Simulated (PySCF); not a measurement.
# SbO (charge +1): what the fields show

```yaml
atoms:
  - { symbol: Sb, position_ang: [0.0000, 0.0000, -0.2054] }
  - { symbol: O, position_ang: [0.0000, 0.0000, 1.5526] }
```

Core potentials replace the inner electrons of Sb.

These are results of PySCF 2.14.0, PBE0/def2-TZVPPD, non-relativistic Hamiltonian with scalar-relativistic core potentials where named, at a bond length of 1.758 Å, not measurements.

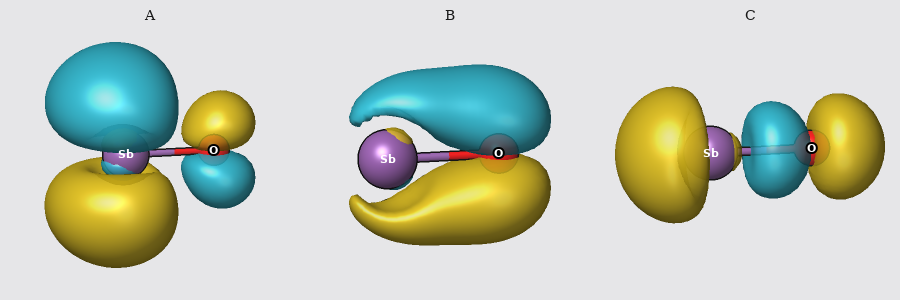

Figure 1. Three frontier orbitals, each drawn at the value that holds 80 % of its norm (yellow and cyan are the two phases), in no order; of a degenerate pair one member is drawn.

Question: Label each orbital by symmetry, say whether it is occupied, and order them by energy.

Answer: Orbital C: σ, occupied, −16.52 eV; shared between the atoms (Sb 40 %, O 60 %).
Orbital B: π, occupied, −16.44 eV; mainly on O (75 %).
Orbital A: π, empty, −10.37 eV; mainly on Sb (85 %).

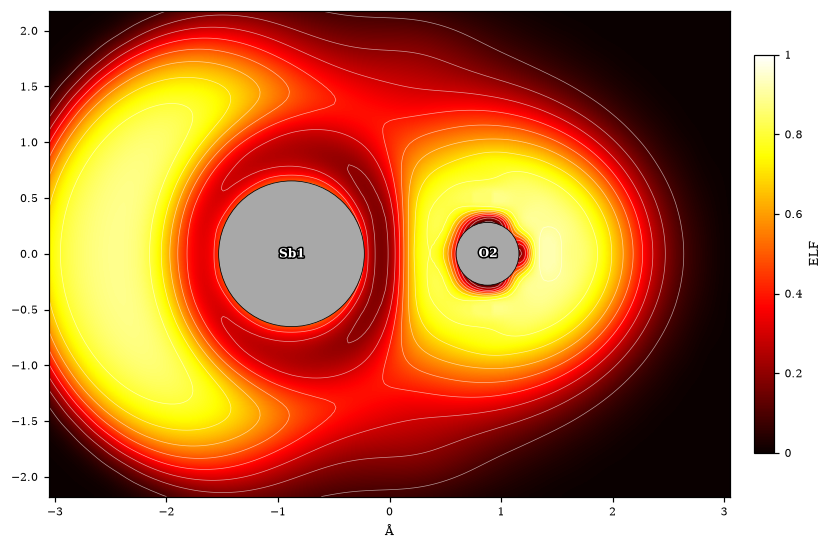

Figure 2. ELF on a plane that holds the molecular axis. Grey discs cover the atomic cores.

Question: Read the bonding off the picture.

Answer: The section cuts through Sb and O sites.
Sb–O (1.76 Å): the ELF peaks at about 0.80 in the valence shell of O, 0.5 Å from its nucleus, and drops to about 0.15 between the two atoms.
The ELF also peaks beside O2 and Sb1, away from the bonds: lone-pair regions.

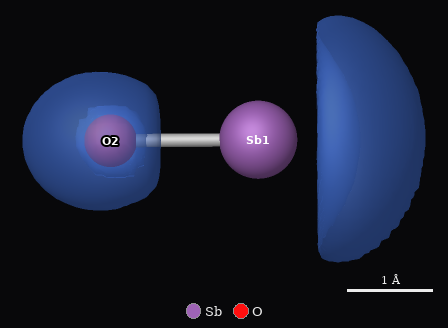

Figure 3. Isosurface of the ELF at 0.75 (blue), seen from one side. Core shells and regions of very low density are left out.

Question: Identify the bonds, lone pairs and shells in this picture.

Answer: The ELF exceeds this value in one lobe on Sb, pointing away from the bonds (lone pairs) and one region wrapped around O (its valence shell).
